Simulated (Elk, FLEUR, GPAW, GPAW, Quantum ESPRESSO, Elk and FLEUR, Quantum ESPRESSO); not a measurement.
# Cross-check of the magnetic orders of MnSi

Aim: run the same typed orders of MnSi in GPAW, Quantum ESPRESSO, Elk and FLEUR, with one cell, functional, mesh and smearing, and see how far moments and energies hang on the program.

Calculated with GPAW, Quantum ESPRESSO, Elk and FLEUR; PBE, collinear spins, no spin–orbit coupling, Fermi–Dirac smearing of 0.15 eV.

The database entry behind the starting cell differs from later determinations by our own check (0.1 to 0.3 % short, probably kX units), so it need not match the best structure at ambient conditions.

### Step 1. Starting point

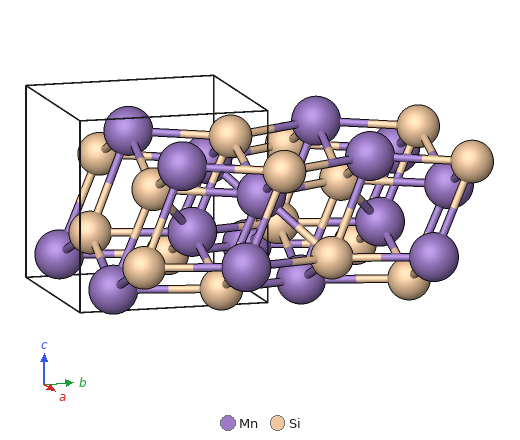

Start, viewed slightly off an axis; manganese light purple, silicon light orange. 2×2×1 cells are drawn.

Coordinates:

```cif
data_structure
_symmetry_space_group_name_H-M 'P2_13'
_symmetry_Int_Tables_number 198
_cell_length_a 4.5480
_cell_length_b 4.5480
_cell_length_c 4.5480
_cell_angle_alpha 90.000
_cell_angle_beta 90.000
_cell_angle_gamma 90.000
_cell_volume 94.07
loop_
_atom_site_label
_atom_site_type_symbol
_atom_site_symmetry_multiplicity
_atom_site_Wyckoff_symbol
_atom_site_fract_x
_atom_site_fract_y
_atom_site_fract_z
_atom_site_occupancy
Mn1 Mn 4 a 0.13800 0.13800 0.13800 1
Si1 Si 4 a 0.84600 0.84600 0.84600 1
```

### Step 2. GPAW (plane waves, PAW)

Plane waves with the program's own PAW setups, which fix its choice of frozen core and projectors.

order1.py reads:

```python
import json
import numpy as np
from ase import Atoms
from ase.parallel import paropen, parprint
from gpaw import GPAW

atoms = Atoms(['Mn', 'Mn', 'Mn', 'Mn', 'Si', 'Si', 'Si', 'Si'],
    cell=[[4.548, 0.0, 0.0],
         [0.0, 4.548, 0.0],
         [0.0, 0.0, 4.548]],
    scaled_positions=[[0.138, 0.138, 0.138],
         [0.362, 0.862, 0.638],
         [0.638, 0.362, 0.862],
         [0.862, 0.638, 0.362],
         [0.846, 0.846, 0.846],
         [0.654, 0.154, 0.346],
         [0.346, 0.654, 0.154],
         [0.154, 0.346, 0.654]],
    pbc=True,
    magmoms=[3.5, 3.5, 3.5, 3.5, 0.0, 0.0, 0.0, 0.0])
atoms.calc = GPAW(mode={'name': 'pw', 'ecut': 550},
    xc='PBE',
    kpts={'size': (8, 8, 8), 'gamma': True},
    occupations={'name': 'fermi-dirac', 'width': 0.15},
    convergence={'density': 1e-05, 'energy': 1e-05},
    maxiter=200,
    txt='order1.txt')
e = atoms.get_potential_energy(force_consistent=True)
res = {'free_energy': e, 'energy_sigma0': atoms.get_potential_energy(), 'fermi_energy': atoms.calc.get_fermi_level()}
res['moments'] = atoms.get_magnetic_moments().tolist()
res['total'] = atoms.get_magnetic_moment()
parprint('site moments (muB):', np.round(res['moments'], 3))
parprint(f"total moment: {res['total']:.3f} muB")
parprint(f'free energy: {e:.6f} eV')
atoms.calc.write('order1.gpw')
n = atoms.calc.get_pseudo_density()
up, down = (atoms.calc.get_pseudo_density(spin=i) for i in (0, 1))
np.savez('grids.npz', density=n, spin=up - down)
with paropen('results.json', 'w') as f:
    json.dump(res, f)
```

On the command line:

```bash
OMP_NUM_THREADS=1 mpirun -n 2 gpaw python order1.py > order1.log
```

Numbers of over 12 decimals in the logs are rounded to 6 here.

Log:

```text
site moments (muB): [ 0.969  0.969  0.969  0.969 -0.043 -0.043 -0.043 -0.043]
total moment: 3.691 muB
free energy: -64.229662 eV

--- order1.txt ---
Input parameters:
  mode=PW(ecut=550),
  convergence={'density': 1e-05, 'energy': 1e-05},
  kpts=MonkhorstPack(size=(8, 8, 8), gamma=True),
  maxiter=200,
  occupations=Occupations(name='fermi-dirac', width=0.15),
  xc=XC(name='PBE')

Diagonalizing LCAO Hamiltonian
Converting LCAO to pw mode
    .----------.
   /|        Si|
  / |          |
 *  |   MMn    |
 |  Si         |
 |  |       Mn |
 |  .--SiSi----.
 | /          /
 |/Mn        /
 *----------*

Atoms  # Å, Bohr magnetons
|   | symbol |        x |        y |        z |    initial magnetic moments |
|---|--------|----------|----------|----------|-----------------------------|
| 0 |     Mn | 0.627624 | 0.627624 | 0.627624 | ( 0.0000,  0.0000,  3.5000) |
| 1 |     Mn | 1.646376 | 3.920376 | 2.901624 | ( 0.0000,  0.0000,  3.5000) |
| 2 |     Mn | 2.901624 | 1.646376 | 3.920376 | ( 0.0000,  0.0000,  3.5000) |
| 3 |     Mn | 3.920376 | 2.901624 | 1.646376 | ( 0.0000,  0.0000,  3.5000) |
| 4 |     Si | 3.847608 | 3.847608 | 3.847608 | ( 0.0000,  0.0000,  0.0000) |
| 5 |     Si | 2.974392 | 0.700392 | 1.573608 | ( 0.0000,  0.0000,  0.0000) |
| 6 |     Si | 1.573608 | 2.974392 | 0.700392 | ( 0.0000,  0.0000,  0.0000) |
| 7 |     Si | 0.700392 | 1.573608 | 2.974392 | ( 0.0000,  0.0000,  0.0000) |

Number of symmetries: 3

BZ-sampling:
  Number of BZ points: 512
  Number of IBZ points: 90

  Monkhorst-Pack size: [8, 8, 8]
  Monkhorst-Pack shift: [0.0625, 0.0625, 0.0625]

Plane wave coefficients: 2800
Cutoff: 550.0 eV
[...]
Energy contributions:
  Kinetic:          16.660799
  Coulomb:          -9.599391
  Zero:              0.817652
  External:          0.000000
  Xc:              -71.645696
  Entropy:          -0.463025
  Spinorbit:         0.000000
  ----------------------------
  Free energy:     -64.229662
  Extrapolated:    -63.998149

dipole moment: (-0.000014, -0.000014, -0.000014)  # |e|*Ang

Total magnetic moment: (0.000000, 0.000000, 3.691116)

Local magnetic moments
|        x |        y |         z |
|----------|----------|-----------|
| 0.000000 | 0.000000 |  0.968885 |  # Mn   0
| 0.000000 | 0.000000 |  0.968900 |  # Mn   1
| 0.000000 | 0.000000 |  0.968900 |  # Mn   2
| 0.000000 | 0.000000 |  0.968900 |  # Mn   3
| 0.000000 | 0.000000 | -0.043342 |  # Si   4
| 0.000000 | 0.000000 | -0.043340 |  # Si   5
| 0.000000 | 0.000000 | -0.043340 |  # Si   6
| 0.000000 | 0.000000 | -0.043340 |  # Si   7

Fermi level: 10.587
Eigenvalues  # (at kpt = [0.000, 0.000, 0.000])
| band index |      eig [eV] | occ [0-1] |      eig [eV] | occ [0-1] |
|------------|---------------|-----------|---------------|-----------|
|          0 |       -68.887 |     1.000 |       -67.812 |     1.000 |
|        ... |               |           |               |           |
|         30 |         8.178 |     1.000 |         8.719 |     1.000 |
|         31 |         8.178 |     1.000 |         8.719 |     1.000 |
|         32 |         8.681 |     1.000 |         9.152 |     1.000 |
|         33 |         8.681 |     1.000 |         9.152 |     1.000 |
[...]
|         42 |        11.341 |     0.006 |        12.107 |     0.000 |
|         43 |        13.492 |     0.000 |        13.964 |     0.000 |
|         44 |        13.492 |     0.000 |        13.964 |     0.000 |
|        ... |               |           |               |           |
|         57 |        18.909 |     0.000 |        19.361 |     0.000 |

No gap
No difference between direct/indirect transitions

[key lines of the parts left out:]
Converged in 20 steps
```

Spin moment in the augmentation sphere by atom:

```csv
atom,spin moment in the augmentation sphere (μB)
Mn1,0.969
Mn2,0.969
Mn3,0.969
Mn4,0.969
Si5,-0.043
Si6,-0.043
Si7,-0.043
Si8,-0.043
```

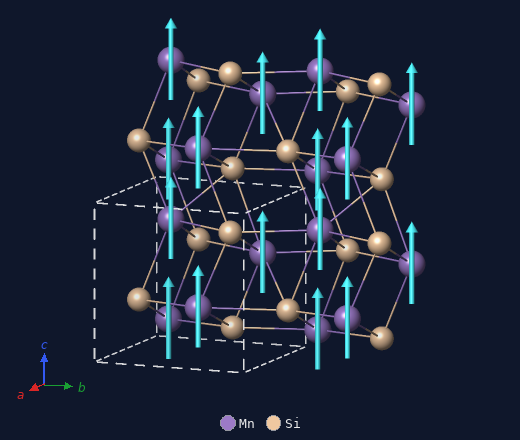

Spin moment in the augmentation sphere as arrows, the longest 0.969 μB. Up and down stand for the sign. Arrows give size and sign along the axis of quantisation, drawn up and down the page. 1×2×2 cells are drawn.

The run ends ferromagnetic, with a net moment of 3.69 μB a cell.

### Step 3. Quantum ESPRESSO (plane waves, pseudopotentials)

Plane waves with published pseudopotentials, named in the input.

pw.in reads:

```
&CONTROL
  calculation = 'scf'
  prefix = 'pwscf'
  outdir = './tmp'
  pseudo_dir = './pseudo'
  disk_io = 'nowf'
/
&SYSTEM
  ibrav = 0
  celldm(1) = 8
  nat = 8
  ntyp = 2
  ecutwfc = 40
  ecutrho = 280
  nbnd = 57
  occupations = 'smearing'
  smearing = 'fd'
  degauss = 0.0110248
  nspin = 2
  starting_magnetization(1) = 0.2333
  starting_magnetization(2) = 0
/
&ELECTRONS
  conv_thr = 1.6d-08
  electron_maxstep = 150
  mixing_beta = 0.3
/
ATOMIC_SPECIES
Mn     54.9380 mn_pbe_v1.5.uspp.F.UPF
Si     28.0850 si_pbe_v1.uspp.F.UPF
CELL_PARAMETERS alat
   1.0743093018498    0.0000000000000    0.0000000000000
   0.0000000000000    1.0743093018498    0.0000000000000
   0.0000000000000    0.0000000000000    1.0743093018498
ATOMIC_POSITIONS crystal
Mn      0.1380000000    0.1380000000    0.1380000000
Mn      0.3620000000    0.8620000000    0.6380000000
Mn      0.6380000000    0.3620000000    0.8620000000
Mn      0.8620000000    0.6380000000    0.3620000000
Si      0.8460000000    0.8460000000    0.8460000000
Si      0.6540000000    0.1540000000    0.3460000000
Si      0.3460000000    0.6540000000    0.1540000000
Si      0.1540000000    0.3460000000    0.6540000000
K_POINTS automatic
8 8 8 0 0 0
```

On the command line:

```bash
OMP_NUM_THREADS=1 mpirun -n 8 pw.x -nk 8 -in pw.in > pw.out
```

Log:

```text
Program PWSCF v.7.5 starts
     [... lines left out ...]
     number of atoms/cell      =            8
     [... lines left out ...]
     number of electrons       =        76.00
     number of Kohn-Sham states=           57
     kinetic-energy cutoff     =      40.0000  Ry
     charge density cutoff     =     280.0000  Ry
     scf convergence threshold =      1.6E-08
     [... lines left out ...]
     12 Sym. Ops. (no inversion) found ( 9 have fractional translation)
     [... lines left out ...]
     number of k points=    45  Fermi-Dirac smearing, width (Ry)=  0.0110
     [... lines left out ...]
     iteration # 18     ecut=    40.00 Ry     beta= 0.30
     [... lines left out ...]
     Magnetic moment per site  (integrated on atomic sphere of radius R)
     atom   1 (R=0.224)  charge= 12.9856  magn=  0.9904
     atom   2 (R=0.224)  charge= 12.9856  magn=  0.9904
     atom   3 (R=0.224)  charge= 12.9856  magn=  0.9904
     atom   4 (R=0.224)  charge= 12.9856  magn=  0.9904
     atom   5 (R=0.224)  charge=  1.7466  magn= -0.0449
     atom   6 (R=0.224)  charge=  1.7466  magn= -0.0449
     atom   7 (R=0.224)  charge=  1.7466  magn= -0.0449
     atom   8 (R=0.224)  charge=  1.7466  magn= -0.0449
     [... lines left out ...]
     the Fermi energy is    15.6402 ev
!    total energy              =    -883.50274942 Ry
     estimated scf accuracy    <          2.4E-09 Ry
     smearing contrib. (-TS)   =      -0.03458085 Ry
     [... lines left out ...]
     total magnetization       =     3.86 Bohr mag/cell
     absolute magnetization    =     4.55 Bohr mag/cell
     convergence has been achieved in  18 iterations
   JOB DONE.
```

Wall time 59 s (8 MPI ranks of Arm Neoverse V2, shared host); peak memory 1 GiB; 7.9 min of CPU time.

The run ends ferromagnetic, with a net moment of 3.86 μB a cell, +0.167 μB from GPAW.

### Step 4. Elk (all-electron APW+lo)

An all-electron run has no pseudopotential and relaxes the core; its errors come from the basis and the angular cutoffs instead.

elk.in reads:

```
tasks
  0
  33
  73

xctype
  20

rgkmax
  7.0

nempty
  8

swidth
  0.005512

reducebf
  0.5

epsengy
  1e-05

maxscl
  100

lmaxi
  3

spinpol
  .true.

sppath
  './'

avec
  8.59447441480 0.00000000000 0.00000000000
  0.00000000000 8.59447441480 0.00000000000
  0.00000000000 0.00000000000 8.59447441480

atoms
  2
  'Mn.in'
  4
  0.1380000000 0.1380000000 0.1380000000   0.000000 0.000000 -0.175000
  0.3620000000 0.8620000000 0.6380000000   0.000000 0.000000 -0.175000
  0.6380000000 0.3620000000 0.8620000000   0.000000 0.000000 -0.175000
  0.8620000000 0.6380000000 0.3620000000   0.000000 0.000000 -0.175000
  'Si.in'
  4
  0.8460000000 0.8460000000 0.8460000000   0.000000 0.000000 0.000000
  0.6540000000 0.1540000000 0.3460000000   0.000000 0.000000 0.000000
  0.3460000000 0.6540000000 0.1540000000   0.000000 0.000000 0.000000
  0.1540000000 0.3460000000 0.6540000000   0.000000 0.000000 0.000000

ngridk
  8 8 8

plot3d
  0 0 0
  1 0 0
  0 1 0
  0 0 1
  23 23 23
```

On the command line:

```bash
OMP_NUM_THREADS=4 elk
```

Log:

```text
Warning(init1): few empty states an atom for a second variation :    8.000000000
 they are its basis, with spin, DFT+U, afieldc (12 by default), in Hartree-Fock and RDMFT; 30 and more for pressures
Warning(gndstate): core states of species 2 leak from the muffin-tin :   0.2818454806E-02

--- INFO.OUT ---
┌─────────────────────────┐
│ Elk code version 11.2.3 │
└─────────────────────────┘

All units are atomic (Hartree, Bohr, etc.)

┌─────────────────────────────────────────────────┐
│ Ground-state run starting from atomic densities │
└─────────────────────────────────────────────────┘

Lattice vectors :
   8.594474415       0.000000000       0.000000000
   0.000000000       8.594474415       0.000000000
   0.000000000       0.000000000       8.594474415

Species : 1 (Mn)
 muffin-tin radius :    2.241772891
 atomic positions (lattice), magnetic fields (Cartesian) :
  1 :   0.00000000  0.00000000  0.00000000    0.00000000  0.00000000 -0.17500000
  2 :   0.22400000  0.72400000  0.50000000    0.00000000  0.00000000 -0.17500000
  3 :   0.50000000  0.22400000  0.72400000    0.00000000  0.00000000 -0.17500000
  4 :   0.72400000  0.50000000  0.22400000    0.00000000  0.00000000 -0.17500000

Species : 2 (Si)
 muffin-tin radius :    2.054958483
 atomic positions (lattice), magnetic fields (Cartesian) :
  1 :   0.70800000  0.70800000  0.70800000    0.00000000  0.00000000  0.00000000
  2 :   0.51600000  0.01600000  0.20800000    0.00000000  0.00000000  0.00000000
  3 :   0.20800000  0.51600000  0.01600000    0.00000000  0.00000000  0.00000000
  4 :   0.01600000  0.20800000  0.51600000    0.00000000  0.00000000  0.00000000

Total number of atoms per unit cell :    8
Total muffin-tin volume :    334.1636290
[...]
electron entropic           :    -0.17174066632605E-01
 total energy                :     -5794.8940310544
 (external B-field energy excluded from total)

Density of states at Fermi energy :    165.8814117
 (states/Hartree/unit cell)

Estimated indirect band gap :   0.3191098962E-03
 from k-point 3 to k-point 16
Estimated direct band gap   :   0.3761209914E-02
 at k-point 3

Charges :
 core                        :    80.00000000
 valence                     :    76.00000000
 interstitial                :    13.04582997
 muffin-tins (core leakage)
  species : 1 (Mn)
   atom 1                    :    23.78367102     ( -0.2207494401E-06)
   atom 2                    :    23.78367102     ( -0.2207494401E-06)
   atom 3                    :    23.78367102     ( -0.2207494401E-06)
   atom 4                    :    23.78367102     ( -0.2207494401E-06)
  species : 2 (Si)
   atom 1                    :    11.95487149     (  0.2818454806E-02)
   atom 2                    :    11.95487149     (  0.2818454806E-02)
   atom 3                    :    11.95487149     (  0.2818454806E-02)
   atom 4                    :    11.95487149     (  0.2818454806E-02)
 total in muffin-tins        :    142.9541700
 total calculated charge     :    155.9884154
 total charge                :    156.0000000
 error                       :   0.1158459876E-01

Moments :
 interstitial                :  -0.2302651827E-01
 muffin-tins
  species : 1 (Mn)
   atom 1                    :   0.9741901348
   atom 2                    :   0.9741901348
   atom 3                    :   0.9741901348
   atom 4                    :   0.9741901348
  species : 2 (Si)
   atom 1                    :  -0.4442715327E-01
   atom 2                    :  -0.4442715327E-01
   atom 3                    :  -0.4442715327E-01
   atom 4                    :  -0.4442715327E-01
 total in muffin-tins        :    3.719051926
 total moment                :    3.696025408

┌──────────────────────────────┐
│ Self-consistent loop stopped │
└──────────────────────────────┘

Warning : core states of species 2 leak from the muffin-tin :   0.2818454806E-02

Wrote STATE.OUT
```

Hardware: 4 threads of Arm Neoverse V1, shared host.

The run ends ferromagnetic, with a net moment of 3.70 μB a cell, +0.005 μB from GPAW.

(Part 1 of 2 ends here.)

[Logs and program files are shortened in this print: banners, set-up blocks, solver, clock and traceback lines can be left out without a mark of their own.]

[Logs are printed without paths, hosts, clocks, repeated set-up lines and the standing remarks that a program may print on its own settings, such as how far it seeks lower states.]

[Hosts, paths, dates, database ids (printed as entryN), source tags and the programs' standing remarks are cut or masked in the printed files.]

[Where a cell is said to come from a database of computed structures, the database is the Materials Project.]
